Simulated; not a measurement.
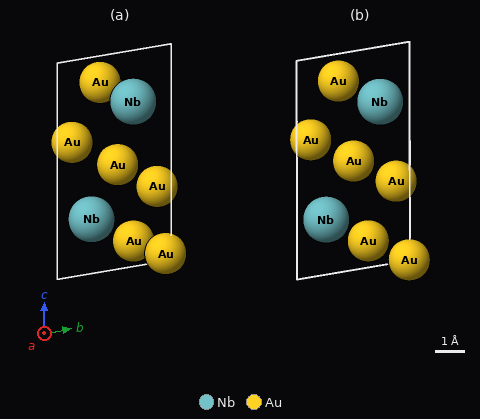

The structure of crystalline NbAu₃ (a generated structure, set up in P1) (coarse preliminary run) before (left) and after (right) a relaxation, at one scale.

Style: spheres-only. Shown: the cell of the calculation, reduced to other axes, along the a axis. Lengths and directions refer to the drawn axes.

Computed with an electronic-structure code, DFT PBE, scalar-relativistic, plane waves, PAW. (plane-wave cutoff 420 eV; k-point mesh 6 × 6 × 6; occupations gaussian; smearing width 0.2 eV; no spin polarisation; cell and atoms relaxed; force threshold 0.025 eV/Å; at most 60 steps)

### Describe what moved and what it gained.

The run was cut off at its time limit before the relaxation converged, so the last structure is only a point on the way. A Nb atom moves most relative to the cell: 0.31 Å roughly along [0 3 −1]. Largest moves by element: Nb 0.31 Å, Au 0.28 Å. The drawn cell changes as follows: a 4.625 → 4.648 Å (+0.5 %), b 4.664 → 4.638 Å (−0.6 %), c 7.908 → 7.988 Å (+1.0 %), α 74.2° → 74.4°, β 74.4° → 74.8°, γ 60.5° → 60.6°; the volume changes by +1.2 %. Some distances before and after: Au–Nb 3.320 → 2.893 Å, Au–Au 2.384 → 2.809 Å, Au–Nb 2.885 → 3.260 Å, Au–Au 3.700 → 3.380 Å. The space group stays P1 (No. 1). After 2 geometry steps the energy has fallen by 2.320 eV per cell of the calculation. The largest force component goes from 5 to 0.19 eV/Å. The pressure goes from 13.06 to −0.31 GPa.

The PBE cell relaxation behind this (8 atoms in its input) was stopped at its time limit after 9.6 min of wall time on one thread of Arm Neoverse V2, with a peak memory of 1 GiB. Command: `dft run input.yaml --threads 1 --pin off --max-ram 2560MiB --backend cpu --events-out ev --progress --plain --runs-dir out`. The host was shared with other jobs. The program was a development build.
